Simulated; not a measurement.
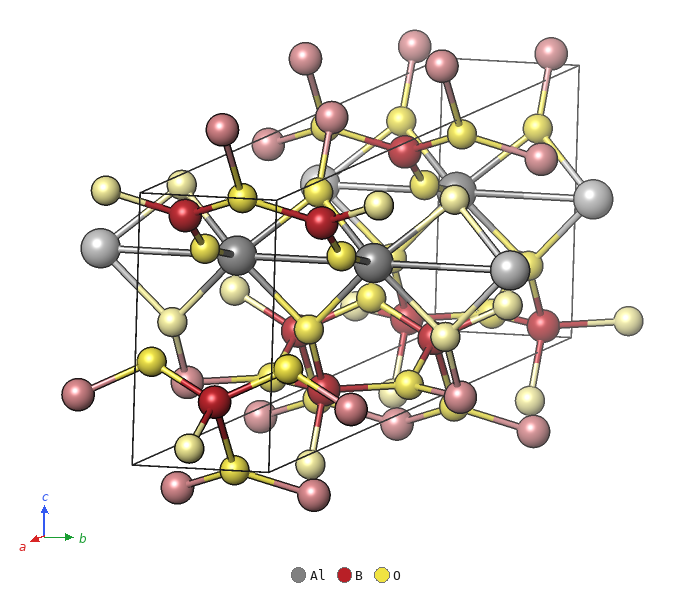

Structure drawing (ball-and-stick), viewed slightly off an axis. The wireframe shows the conventional unit cell. The bonded neighbours beyond the faces are included, in fainter colours.

AlB3O6, space group Cm (No. 8), a = 16.041 Å, b = 2.526 Å, c = 4.771 Å, α = 90.00°, β = 95.00°, γ = 90.00°. Provenance: a structure type filled with these elements by a generator (whether the compound takes this form wasn't checked). Earlier steps of the study, as a rule a relaxation of our own, may have changed the cell and positions, so they can lie some per cent off the listed ones. A calculation with the program used it as input.

This one geometry was computed with an electronic-structure code (DFT, plane waves, PAW) at four levels of theory: PBE, r2SCAN, HSE06 and PBE0. It was relaxed beforehand with r2SCAN.

> Which level gives the highest pressure at this volume, and what does that say about its equilibrium volume?

Highest: PBE (5.1 GPa), which points to the largest equilibrium volume. Lowest, with the smallest volume: HSE06 (-1.1 GPa) and PBE0 (-1.1 GPa). Levels within 0.5 GPa of each other can't be told apart.

> How does the band gap change with the level of theory?

PBE: a gap of 5.15 eV, indirect, though the smallest direct gap is only 7 meV larger; r2SCAN: a gap of 5.63 eV, indirect, though the smallest direct gap is only 6 meV larger; HSE06: a gap of 6.90 eV, indirect, though the smallest direct gap is only 6 meV larger; PBE0: a gap of 7.67 eV, indirect, though the smallest direct gap is only 6 meV larger.

> Collect the results in a table.

| level | cutoff (eV) | k-mesh of the run's cell | gap (eV) | pressure (GPa) |
| --- | --- | --- | --- | --- |
| PBE | 420 | 10×10×6 | 5.15 | 5.1 |
| r2SCAN | 500 | 10×10×6 | 5.63 | 0.0 |
| HSE06 | 420 | 6×6×4 | 6.90 | -1.1 |
| PBE0 | 420 | 6×6×4 | 7.67 | -1.1 |

Gaps are taken on the k-mesh, the band path or extra points of each run.

Wall time of the runs with 10 atoms in the input: PBE band structure, 12 s; r2SCAN single point, 24 s; PBE0 single point, 2.8 min; HSE06 single point, 2.8 min. They ran on 4 threads of Intel Xeon Platinum 8375C (Ice Lake). Launch command: `dft run input.yaml --threads 4 --pin off --max-ram 6451MiB --backend cpu --events-out ev --progress --plain --runs-dir out`. Each time covers all that its run computed. The hosts were shared, and the program was a development build.
